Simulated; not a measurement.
# ScI₃ monolayer: electron bands in an electric field

ScI₃ monolayer; a = 7.146 Å in the plane. Computed with PBE (a plane-wave cutoff of 420 eV and 6 × 6 × 1 k-points). The field stands at right angles to the layer. Each panel has its zero at its own valence-band top.

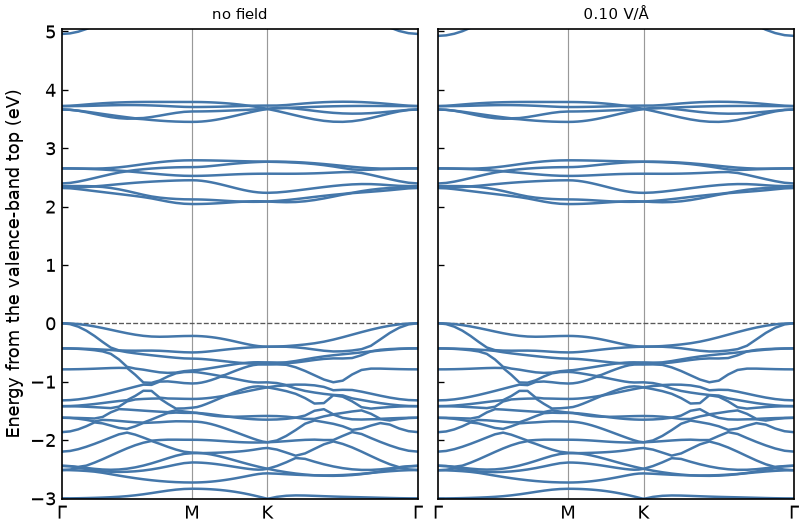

| field | gap on the path (eV) | smallest vertical gap (eV) | valence top | conduction bottom |
| --- | --- | --- | --- | --- |
| no field | 2.04 | 2.26 | Γ | M |
| 0.10 V/Å | 2.04 | 2.26 | Γ | M |

The gap on this path changes by less than 0.01 eV. PBE as a rule gives too small a gap, so the measured one is probably larger. Spin–orbit coupling is left out.

Run times and hardware (PBE-D3(BJ), ScI3, 8 atoms, k-mesh 6×6×1, cutoff 420 eV), all on 4 threads of Intel Xeon Platinum 8375C at 2.90GHz (Ice Lake), shared host:

| run | wall time |
| --- | --- |
| SCF, bands and DOS | 37 s |
| SCF and bands | 37 s |
